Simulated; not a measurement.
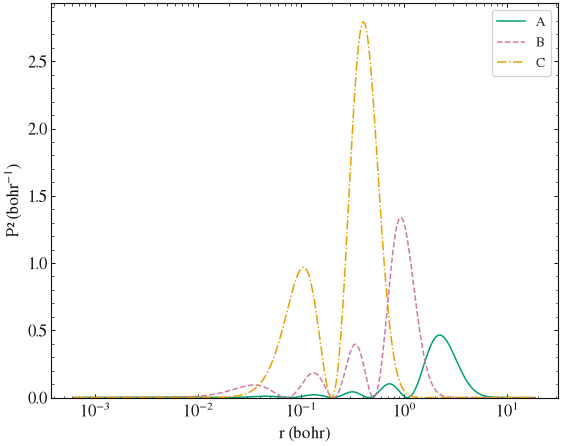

A free Hg atom; electrons: [Xe] 4f14 5d10 6s2. All numbers are computed, not measured: scalar-relativistic Kohn-Sham, exchange-only LDA, spin-unpolarised, spherical densities, finite nucleus (the in-house radial solver).

The plot shows the radial probability densities P² of 5p, 4d and 6s.

**Which curve belongs to which orbital?**

A is 6s; B is 5p; C is 4d. 4d: outer maximum at 0.403 bohr, ⟨r⟩ = 0.449 bohr, 1 node, eigenvalue −347.0 eV; 5p: outer maximum at 0.927 bohr, ⟨r⟩ = 1.04 bohr, 3 nodes, eigenvalue −65.3 eV; 6s: outer maximum at 2.21 bohr, ⟨r⟩ = 2.73 bohr, 5 nodes, eigenvalue −6.03 eV.

Run time: the run behind this took 8.1 s (wall time) on one thread (processor not recorded).
